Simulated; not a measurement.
# Run report: Hf, geometry relaxation

Hf (2 atoms in the cell), computed with DFT, r2SCAN, PAW with the program's default frozen-core files, scalar-relativistic, no spin polarisation.

The structure was built on a prototype by a generator; it need not be a known phase. It belongs to a series of runs on one base structure; here: bulk cell relaxed. Figures and captions count atoms from 1; the log counts them from 0 in places.

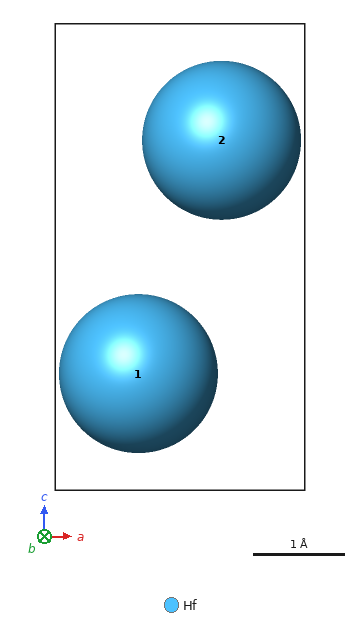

**Figure 1.** The structure as given in the input (spheres-only view of the cell of the calculation, along the b axis; atoms are numbered from 1 in the order of the input). An atom can appear more than once, as a periodic image.

Summary

- outcome: converged
- space group (tolerance 0.01 Å): P6₃/mmc (194)
- electrons treated: 52
- free energy: −31466.1463 eV
- Fermi energy: 19.841 eV
- pressure: 0.03 GPa
- final volume: 44.71 Å³
- largest force (length of the vector) at the end: under 0.001 eV/Å
- final cell: a = 3.198 Å, b = 3.198 Å, c = 5.049 Å, α = 90.00°, β = 90.00°, γ = 120.00°
- hardware: 2 threads of Intel Xeon (Sapphire Rapids), 64 GiB of memory available, shared host
- wall time: 47 s (CPU time 89 s)
- peak memory: 0.64 GiB

Remarks

Spin–orbit coupling is left out, which matters for Hf.

Input
```yaml
crystal:
  lattice:
    - [3.1714334385, 0.0, 0.0]
    - [-1.5857167192, 2.7465419241, 0.0]
    - [0.0, 0.0, 5.1377221704]
  atoms:
    - { symbol: Hf, position: [0.3333333333, 0.6666666667, 0.25] }
    - { symbol: Hf, position: [0.6666666667, 0.3333333333, 0.75] }
kpoints:
  mp_grid: { grid: [16, 16, 9] }
scf:
  occupations: { method: fermi_dirac, width: 0.1 }
hamiltonian:
  xc: r2scan
  pseudopotentials: { kind: paw }
output:
  forces: true
  stress: true
relax:
  f_tol: 0.005
  max_steps: 40
  cell: {}
```

Launched with:
```bash
dft run input.yaml --threads 2 --pin off --max-ram 4096MiB --backend cpu --events-out ev --progress --plain --runs-dir out
```

The program's output
```
Engine: dft, x86_64-unknown-linux-gnu
Pseudopotentials: kind: paw
Pseudopotential: Hf, paw, valence charge 26, recommended cutoff 500 eV (meta_gga), Hf.paw
Functional definition: r2SCAN
  parameter k0 = 0.174
  parameter k1 = 0.065
  parameter a1 = 4.9479
  exchange = r2scan_x(k0 = k0, k1 = k1, a1 = a1)
  correlation = r2scan_c
Crystal: 2 atoms, lattice volume = 44.752 Å³
Basis set: ecut = 500 eV, 1105 PW (Γ), exchange–correlation on 96×96×160 points (64 copies of the dense FFT grid, shifted against one another)
Bands: 32, of which v1, the nominal top of the filled ones, is band 26 counted from 1 (25 counted from 0)
Symmetry: 24 space group operations
Space group: P63/mmc (ITA 194), of the structure as read, at distance tolerance 3.6e-5 Å
k-points: 150 of 2304
Non-local potential: Hf, projectors of the file, l = 0: 3, l = 1: 2, l = 2: 2, l = 3: 3
PAW form: soft (Blöchl's): semilocal exchange-correlation on the pseudo side does not see the compensation charge
PAW frozen core: Hf, regenerated for the run's functional (the file was generated under x = pbe(κ = 0.804, μ = 0.2195149727645171), c = pbe(β = 0.06672455060314922))
PAW one-centre angular grid: Hf, 974 points (default); XC on 160 Gauss nodes
Initial density: superposition of atomic densities (neutral atoms: chi_scale 0, normalization atom), corrected by the library's trained network
Initial wavefunctions: pseudopotential atomic-orbital guess
Functional: x = r2scan, c = r2scan; τ floored in thin density (d = 2e-4 eV/Å³)
SCF iter   1: F=—  HF=-31466.121046 eV  |F-HF|=—  |Δ(HF+E_count)|=         —  Δρ=8.90e-3  dr2=1.92e-2  dr2_τ=3.47e-2  ethr=1.77e-3  ⟨swp⟩=3.6  Hψ=15458  notcnv=0
preconditioner: auto → Kerker (q_TF=auto, 2.797 Å⁻¹)  [metal: Δε(μ)=0.010 eV  Ē_g=18.436 eV  σ=0.100 eV  W_gap=0.03  n_scr=22 (ndim 8)  ℏωp=38.5 eV  f_vac=0.000  D(μ)=1.44/eV (n_scr^D=8)]
SCF iter   2: F=—  HF=-31466.136032 eV  |F-HF|=—  |Δ(HF+E_count)|=   1.50e-2  Δρ=4.18e-3  dr2=4.99e-3  dr2_τ=1.69e-3  ethr=3.69e-5  ⟨swp⟩=2.6  Hψ=11937  notcnv=0
SCF iter   3: F=—  HF=-31466.136191 eV  |F-HF|=—  |Δ(HF+E_count)|=   1.59e-4  Δρ=3.38e-3  dr2=3.23e-3  dr2_τ=2.87e-4  ethr=9.60e-6  ⟨swp⟩=2.2  Hψ=7583  notcnv=0
SCF iter   4: F=—  HF=-31466.137849 eV  |F-HF|=—  |Δ(HF+E_count)|=   1.66e-3  Δρ=3.84e-4  dr2=5.52e-5  dr2_τ=9.78e-6  ethr=6.22e-6  ⟨swp⟩=2.0  Hψ=8455  notcnv=0
SCF iter   5: F=—  HF=-31466.137843 eV  |F-HF|=—  |Δ(HF+E_count)|=   6.24e-6  Δρ=1.37e-4  dr2=9.77e-6  dr2_τ=6.49e-7  ethr=1.06e-7  ⟨swp⟩=2.0  Hψ=7530  notcnv=0
SCF iter   6: F=—  HF=-31466.137844 eV  |F-HF|=—  |Δ(HF+E_count)|=   1.24e-6  Δρ=3.10e-5  dr2=3.85e-7  dr2_τ=7.95e-8  ethr=1.88e-8  ⟨swp⟩=2.0  Hψ=8769  notcnv=0
SCF iter   7: F=-31466.137844 eV  HF=-31466.137844 eV  |F-HF|=9.91e-9  |Δ(HF+E_count)|=   9.64e-8  Δρ=9.34e-6  dr2=3.97e-8  dr2_τ=1.81e-9  ethr=1.92e-10  ⟨swp⟩=4.0  Hψ=17180  notcnv=0
SCF 1 converged in 7 iterations: F = -31466.137844 eV  dr2 = 3.97e-8
  greatest PAW one-centre occupation: 0.998 electrons in one spin orbital (limit 2), on the Hf atom at site 1 (counted from 0), in its partial waves of l = 3
relax step   1: F+E_penalty+E_count = -31466.13784397 eV  Δ(F+E_penalty+E_count) = +0.000e0 eV  max|allowed force component| = 1.295e-16 eV/Å  Δτ_max = 0.0000 Å  P = -0.079 GPa  Ω = 44.752 Å³  (7 SCF iters, dr2 threshold 1.00e-7 eV, accepted)
Crystal: 2 atoms, lattice volume = 44.662 Å³
Initial density: handed on by an earlier stage of this run
Initial wavefunctions: those handed on with the density
iter 1 solved again at ethr=3.73e-6 eV; its pass at ethr=3.10e-3 eV (dr2=1.94e-3 eV) is discarded
SCF iter   1: F=—  HF=-31466.105123 eV  |F-HF|=—  |Δ(HF+E_count)|=         —  Δρ=2.67e-3  dr2=2.29e-3  dr2_τ=3.38e-2  ethr=3.73e-6  ⟨swp⟩=2.0  Hψ=27590  notcnv=0
preconditioner: auto → Kerker (q_TF=auto, 2.798 Å⁻¹)  [metal: Δε(μ)=0.019 eV  Ē_g=18.208 eV  σ=0.100 eV  W_gap=0.05  n_scr=22 (ndim 8)  ℏωp=38.5 eV  f_vac=0.000  D(μ)=1.39/eV (n_scr^D=8)]
SCF iter   2: F=—  HF=-31466.144204 eV  |F-HF|=—  |Δ(HF+E_count)|=   3.91e-2  Δρ=6.96e-4  dr2=7.20e-5  dr2_τ=1.32e-4  ethr=3.73e-6  ⟨swp⟩=2.3  Hψ=9303  notcnv=0
SCF iter   3: F=—  HF=-31466.144291 eV  |F-HF|=—  |Δ(HF+E_count)|=   8.78e-5  Δρ=4.47e-4  dr2=3.58e-5  dr2_τ=3.21e-6  ethr=1.38e-7  ⟨swp⟩=2.0  Hψ=6114  notcnv=0
SCF iter   4: F=—  HF=-31466.144334 eV  |F-HF|=—  |Δ(HF+E_count)|=   4.26e-5  Δρ=8.32e-5  dr2=3.27e-6  dr2_τ=3.06e-7  ethr=6.89e-8  ⟨swp⟩=2.0  Hψ=8640  notcnv=0
SCF iter   5: F=—  HF=-31466.144333 eV  |F-HF|=—  |Δ(HF+E_count)|=   1.22e-6  Δρ=6.22e-5  dr2=1.57e-6  dr2_τ=5.68e-8  ethr=6.29e-9  ⟨swp⟩=2.0  Hψ=8583  notcnv=0
SCF iter   6: F=—  HF=-31466.144333 eV  |F-HF|=—  |Δ(HF+E_count)|=   6.61e-8  Δρ=3.38e-5  dr2=6.34e-7  dr2_τ=1.37e-8  ethr=3.02e-9  ⟨swp⟩=1.0  Hψ=4800  notcnv=0
SCF iter   7: F=-31466.144333 eV  HF=-31466.144333 eV  |F-HF|=1.46e-8  |Δ(HF+E_count)|=   2.62e-8  Δρ=1.40e-5  dr2=1.12e-7  dr2_τ=4.53e-9  ethr=3.85e-10  ⟨swp⟩=4.0  Hψ=19292  notcnv=0
SCF 2 converged in 7 iterations: F = -31466.144333 eV  dr2 = 1.12e-7
relax step   2: F+E_penalty+E_count = -31466.14433285 eV  Δ(F+E_penalty+E_count) = -6.489e-3 eV  max|allowed force component| = 3.423e-16 eV/Å  Δτ_max = 0.0000 Å  P = +0.179 GPa  Ω = 44.662 Å³  energy of the carried Pulay correction = +8.645e-6 eV  (7 SCF iters, dr2 threshold 2.00e-7 eV, accepted)
Crystal: 2 atoms, lattice volume = 44.758 Å³
Basis set: ecut = 500 eV, 1117 PW (Γ), exchange–correlation on 96×96×160 points (64 copies of the dense FFT grid, shifted against one another)
iter 1 solved again at ethr=4.61e-7 eV; its pass at ethr=3.10e-3 eV (dr2=2.40e-4 eV) is discarded
SCF iter   1: F=—  HF=-31466.141888 eV  |F-HF|=—  |Δ(HF+E_count)|=         —  Δρ=9.00e-4  dr2=2.63e-4  dr2_τ=3.81e-3  ethr=4.61e-7  ⟨swp⟩=3.6  Hψ=26513  notcnv=0
preconditioner: auto → Kerker (q_TF=auto, 2.797 Å⁻¹)  [metal: Δε(μ)=0.031 eV  Ē_g=18.207 eV  σ=0.100 eV  W_gap=0.08  n_scr=22 (ndim 8)  ℏωp=38.5 eV  f_vac=0.000  D(μ)=1.37/eV (n_scr^D=8)]
SCF iter   2: F=—  HF=-31466.146317 eV  |F-HF|=—  |Δ(HF+E_count)|=   4.43e-3  Δρ=2.41e-4  dr2=1.13e-5  dr2_τ=1.56e-5  ethr=4.61e-7  ⟨swp⟩=2.3  Hψ=8917  notcnv=0
SCF iter   3: F=—  HF=-31466.146324 eV  |F-HF|=—  |Δ(HF+E_count)|=   7.67e-6  Δρ=1.65e-4  dr2=6.17e-6  dr2_τ=4.98e-7  ethr=2.17e-8  ⟨swp⟩=1.8  Hψ=5158  notcnv=0
SCF iter   4: F=—  HF=-31466.146329 eV  |F-HF|=—  |Δ(HF+E_count)|=   5.07e-6  Δρ=3.10e-5  dr2=4.00e-7  dr2_τ=2.03e-8  ethr=1.19e-8  ⟨swp⟩=2.0  Hψ=8669  notcnv=0
SCF iter   5: F=—  HF=-31466.146329 eV  |F-HF|=—  |Δ(HF+E_count)|=   8.08e-8  Δρ=2.32e-5  dr2=2.68e-7  dr2_τ=9.73e-9  ethr=3.85e-10  ⟨swp⟩=5.0  Hψ=17969  notcnv=0
SCF iter   6: F=-31466.146329 eV  HF=-31466.146329 eV  |F-HF|=1.65e-8  |Δ(HF+E_count)|=   1.93e-8  Δρ=1.36e-5  dr2=1.10e-7  dr2_τ=2.55e-9  ethr=3.85e-10  ⟨swp⟩=4.0  Hψ=16483  notcnv=0
SCF 3 converged in 6 iterations: F = -31466.146329 eV  dr2 = 1.10e-7
relax step   3: F+E_penalty+E_count = -31466.14632917 eV  Δ(F+E_penalty+E_count) = -1.996e-3 eV  max|allowed force component| = 1.388e-16 eV/Å  Δτ_max = 0.0000 Å  P = -0.079 GPa  Ω = 44.758 Å³  energy of the carried Pulay correction = -1.286e-6 eV  (6 SCF iters, dr2 threshold 2.00e-7 eV, accepted)
Crystal: 2 atoms, lattice volume = 44.714 Å³
iter 1 solved again at ethr=1.20e-9 eV; its pass at ethr=3.10e-3 eV (dr2=6.23e-7 eV) is discarded
SCF iter   1: F=—  HF=-31466.146296 eV  |F-HF|=—  |Δ(HF+E_count)|=         —  Δρ=4.76e-5  dr2=6.30e-7  dr2_τ=3.23e-5  ethr=1.20e-9  ⟨swp⟩=3.2  Hψ=24823  notcnv=0
preconditioner: auto → Kerker (q_TF=auto, 2.798 Å⁻¹)  [metal: Δε(μ)=0.023 eV  Ē_g=18.204 eV  σ=0.100 eV  W_gap=0.06  n_scr=22 (ndim 8)  ℏωp=38.5 eV  f_vac=0.000  D(μ)=1.38/eV (n_scr^D=8)]
SCF iter   2: F=—  HF=-31466.146341 eV  |F-HF|=—  |Δ(HF+E_count)|=   4.49e-5  Δρ=2.06e-5  dr2=1.61e-7  dr2_τ=5.33e-8  ethr=1.20e-9  ⟨swp⟩=3.0  Hψ=9239  notcnv=0
SCF iter   3: F=—  HF=-31466.146341 eV  |F-HF|=—  |Δ(HF+E_count)|=   8.52e-8  Δρ=1.28e-5  dr2=7.42e-8  dr2_τ=2.02e-9  ethr=3.10e-10  ⟨swp⟩=2.0  Hψ=5285  notcnv=0
SCF iter   4: F=-31466.146341 eV  HF=-31466.146341 eV  |F-HF|=4.89e-9  |Δ(HF+E_count)|=   1.74e-8  Δρ=2.45e-6  dr2=2.62e-9  dr2_τ=1.22e-10  ethr=4.07e-11  ⟨swp⟩=3.1  Hψ=20108  notcnv=0
SCF 4 converged in 4 iterations: F = -31466.146341 eV  dr2 = 2.62e-9
relax step   4: F+E_penalty+E_count = -31466.14634076 eV  Δ(F+E_penalty+E_count) = -1.158e-5 eV  max|allowed force component| = 2.498e-16 eV/Å  Δτ_max = 0.0000 Å  P = +0.031 GPa  Ω = 44.714 Å³  energy of the carried Pulay correction = +3.446e-6 eV  (4 SCF iters, dr2 threshold 2.12e-8 eV, accepted)
Initial wavefunctions: pseudopotential atomic-orbital guess (no wavefunctions were taken with the density)
iter 1 solved again at ethr=1.05e-8 eV; its pass at ethr=3.10e-3 eV (dr2=5.44e-6 eV) is discarded
SCF iter   1: F=—  HF=-31466.146343 eV  |F-HF|=—  |Δ(HF+E_count)|=         —  Δρ=9.82e-6  dr2=6.37e-9  dr2_τ=6.65e-8  ethr=1.05e-8  ⟨swp⟩=3.3  Hψ=30005  notcnv=0
preconditioner: auto → Kerker (q_TF=auto, 2.798 Å⁻¹)  [metal: Δε(μ)=0.022 eV  Ē_g=18.205 eV  σ=0.100 eV  W_gap=0.06  n_scr=22 (ndim 8)  ℏωp=38.5 eV  f_vac=0.000  D(μ)=1.37/eV (n_scr^D=8)]
SCF iter   2: F=—  HF=-31466.146344 eV  |F-HF|=—  |Δ(HF+E_count)|=   9.47e-7  Δρ=5.18e-6  dr2=2.15e-9  dr2_τ=1.96e-9  ethr=1.22e-11  ⟨swp⟩=2.5  Hψ=8971  notcnv=0
SCF iter   3: F=—  HF=-31466.146344 eV  |F-HF|=—  |Δ(HF+E_count)|=   7.39e-9  Δρ=2.17e-6  dr2=5.70e-10  dr2_τ=3.24e-10  ethr=4.13e-12  ⟨swp⟩=2.0  Hψ=8701  notcnv=0
SCF iter   4: F=—  HF=-31466.146344 eV  |F-HF|=—  |Δ(HF+E_count)|=   1.68e-9  Δρ=6.36e-7  dr2=1.39e-10  dr2_τ=9.51e-12  ethr=1.10e-12  ⟨swp⟩=2.0  Hψ=8797  notcnv=0
SCF iter   5: F=-31466.146344 eV  HF=-31466.146344 eV  |F-HF|=7.28e-12  |Δ(HF+E_count)|=  4.37e-11  Δρ=1.75e-7  dr2=1.75e-11  dr2_τ=3.09e-12  ethr=1.00e-12  ⟨swp⟩=5.0  Hψ=23305  notcnv=0
SCF 5 converged in 5 iterations: F = -31466.146344 eV  dr2 = 1.75e-11
relax step   5: F+E_penalty+E_count = -31466.14634408 eV  Δ(F+E_penalty+E_count) = -3.325e-6 eV  max|allowed force component| = 2.220e-16 eV/Å  Δτ_max = 0.0000 Å  P = +0.031 GPa  Ω = 44.714 Å³  stress off target by 3.43e-2 GPa  SCF on the basis re-selected at this cell (its energy is not comparable with the rows above)  (5 SCF iters)
```

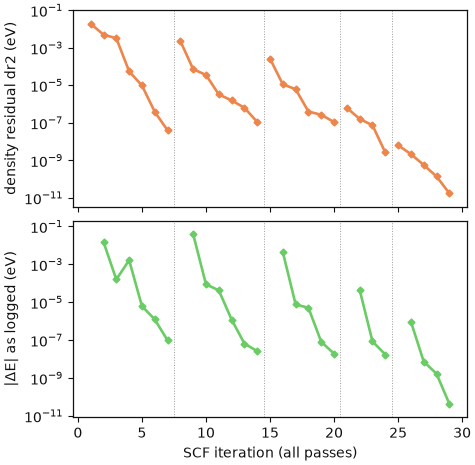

**Figure 2.** Convergence of the self-consistent field: density residual dr2 and size of the energy change against the SCF iteration. The dotted lines part the SCF passes of the relaxation: geometry steps, rejected trials and re-solves on a re-selected basis. The 5 passes take 4 to 7 iterations each, 29 in all.

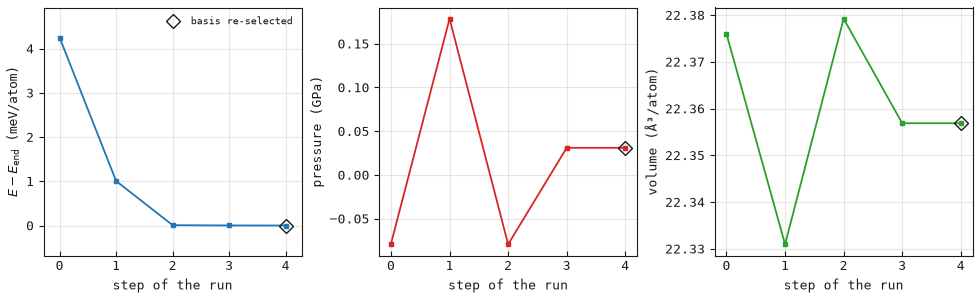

**Figure 3.** Progress of the relaxation, step by step (the first geometry is step 0 here and step 1 in the log).

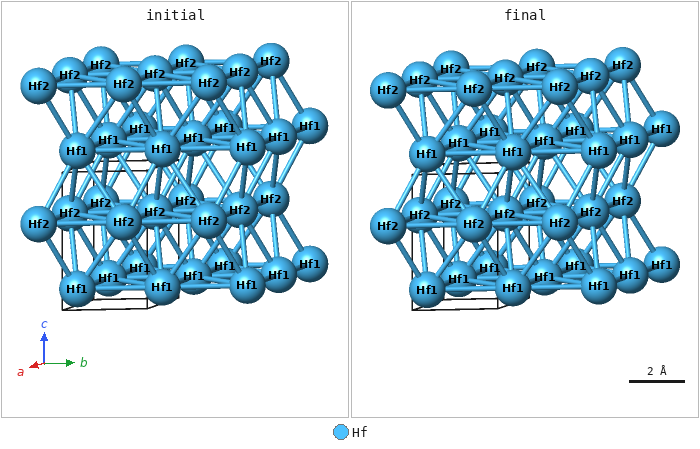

**Figure 4.** Before (left) and after (right) the relaxation, at one scale (ball-and-stick view of the cell of the calculation, repeated 3 × 3 × 2, seen slightly off an axis). Over 3 geometry steps the energy falls by 4.2 meV per atom. All forces vanish by symmetry, so only the cell relaxes. Pressure: −0.08 GPa at the start and 0.03 GPa at the end. The atoms keep their places relative to the cell (all moves are under 0.005 Å). Cell: a = b 3.171 → 3.198 Å (+0.8 %), c 5.138 → 5.049 Å (−1.7 %). Volume −0.1 %. Among the contacts that change: Hf1–Hf2 3.155 → 3.128 Å, Hf1–Hf1 3.171 → 3.198 Å. The space group stays P6_3/mmc (No. 194). A last SCF at the same geometry on a re-selected plane-wave basis shifts the energy by next to nothing (0.0 meV per atom). (Atoms are counted from 1 in the order of the input.)

```
basis re-selected at this cell: Δ(F+E_penalty+E_count) = -3.325e-6 eV, ΔP = -0.000 GPa vs the last step (what re-selecting the basis moved, of the pressure what is left beyond the Pulay correction that the steps carried, after the strain that the cell walked since its last selection, with what the two solves' SCF thresholds leave and, on support functions, any second-order correction that the steps lacked; it is no measure of the basis error at this ecutwfc). This SCF's stress stands 3.43e-2 GPa from its target on what of the cell is left free (relax.cell.stress_tol is 5.00e-2 GPa) and its largest allowed force component is 2.22e-16 eV/Å (relax.f_tol is 5.00e-3 eV/Å): within both
SCF converged after 5 iterations
Free energy (F): -31466.146344 eV
Harris-Foulkes:  -31466.146344 eV  (|F-HF|=7.28e-12)
Internal energy: -31466.099034 eV  (E = F + TS)
E sigma→0 (E₀):  -31466.122689 eV
Entropy (-TS):   -0.047310 eV (-23.655 meV/atom)
Fermi energy:    19.841479 eV
--- Per-component energies (eV) ---
  E_band       = 41.372699
  E_kinetic    = 848.825256
  E_local      = -10144.420877  (includes V_loc(G=0)·N_el)
  E_nonlocal   = -2497.480560
  E_hartree    = 4775.510178
  E_xc         = -566.716650
  E_vxc        = -586.550409  (∫ρ·V_xc dr)
  E_paw        = -13904.438703  (= ΣΔE_a)
  E_vpaw       = 2841.054274  (= ΣTr[D̂ρ^β])
  E_aug_tail   = -0.000002  (compensation charges beyond the density's cutoff)
  E_vtau       = 28.924652  (kinetic-family band-sum trace: ∫τ·v_τ [+ j·A + Jᵃ·Aᵃ] dr)
  E_ewald      = -9978.020719
  E_core_change = 0.643044  (= ΣΔE_core)
  E_smearing   = -0.047310  (= −TS)
  E_closure    = 0.000000  (closes the sum)
  Σ components = -31466.146344   (vs F -31466.146344, Δ=0.00e0)
--- Forces (eV/Å), atoms counted from 1 ---
  atom   1  Hf    -0.00000000     0.00000000    -0.00000000
  atom   2  Hf     0.00000000    -0.00000000     0.00000000
  max |Σ_I F_I| component: 0.00e0 eV/Å
--- Stress (GPa, compression-positive) ---
        0.034313      -0.000000       0.000000
        0.000000       0.034313       0.000000
        0.000000       0.000000       0.024392
  P = ⅓ Tr σ = 0.0310 GPa (0.310 kbar)
--- Relaxed structure (4 steps of the walk, 4 accepted, 1 SCFs on fresh bases) ---
  F+E_penalty+E_count = -31466.14634408 eV   max|allowed force component| = 2.220e-16 eV/Å   (the final SCF, on the basis selected at the relaxed cell)
  cell:  # Å, volume = 44.7137 Å³
    - [3.197762999484789, -2.9107198654321147e-11, 4.775482162380752e-30]
    - [-1.598881499717187, 2.7693439928503056, -4.542878105399662e-19]
    - [1.1148085120867252e-33, -8.49797534652208e-19, 5.049142507230144]
  atoms:
    - { symbol: Hf, position: [0.3333333333333333, 0.6666666666666667, 0.25000000000000006] }
    - { symbol: Hf, position: [0.6666666666666666, 0.33333333333333337, 0.7500000000000002] }
```

Trajectory as extended XYZ (Å, eV, eV/Å), 5 frames, from step=1 to step=5
```
2
Lattice="3.1714 0.0000 0.0000 -1.5857 2.7465 0.0000 0.0000 0.0000 5.1377" Properties=species:S:1:pos:R:3:forces:R:3 step=1 energy=-31466.13784 pressure_GPa=-0.08
Hf    0.0000    1.8310    1.2844    0.0000   0.0000   0.0000
Hf    1.5857    0.9155    3.8533    0.0000   0.0000   0.0000
2
Lattice="3.2099 0.0000 0.0000 -1.6049 2.7798 0.0000 0.0000 0.0000 5.0053" Properties=species:S:1:pos:R:3:forces:R:3 step=2 energy=-31466.14433 pressure_GPa=0.18
Hf    0.0000    1.8532    1.2513    0.0000   0.0000   0.0000
Hf    1.6049    0.9266    3.7540    0.0000   0.0000   0.0000
2
Lattice="3.1988 0.0000 0.0000 -1.5994 2.7702 0.0000 0.0000 0.0000 5.0510" Properties=species:S:1:pos:R:3:forces:R:3 step=3 energy=-31466.14633 pressure_GPa=-0.08
Hf    0.0000    1.8468    1.2628    0.0000   0.0000   0.0000
Hf    1.5994    0.9234    3.7883    0.0000   0.0000   0.0000
2
Lattice="3.1978 0.0000 0.0000 -1.5989 2.7693 0.0000 0.0000 0.0000 5.0491" Properties=species:S:1:pos:R:3:forces:R:3 step=4 energy=-31466.14634 pressure_GPa=0.03
Hf    0.0000    1.8462    1.2623    0.0000   0.0000   0.0000
Hf    1.5989    0.9231    3.7869    0.0000   0.0000   0.0000
2
Lattice="3.1978 0.0000 0.0000 -1.5989 2.7693 0.0000 0.0000 0.0000 5.0491" Properties=species:S:1:pos:R:3:forces:R:3 step=5 energy=-31466.14634 pressure_GPa=0.03
Hf    0.0000    1.8462    1.2623    0.0000   0.0000   0.0000
Hf    1.5989    0.9231    3.7869    0.0000   0.0000   0.0000
```
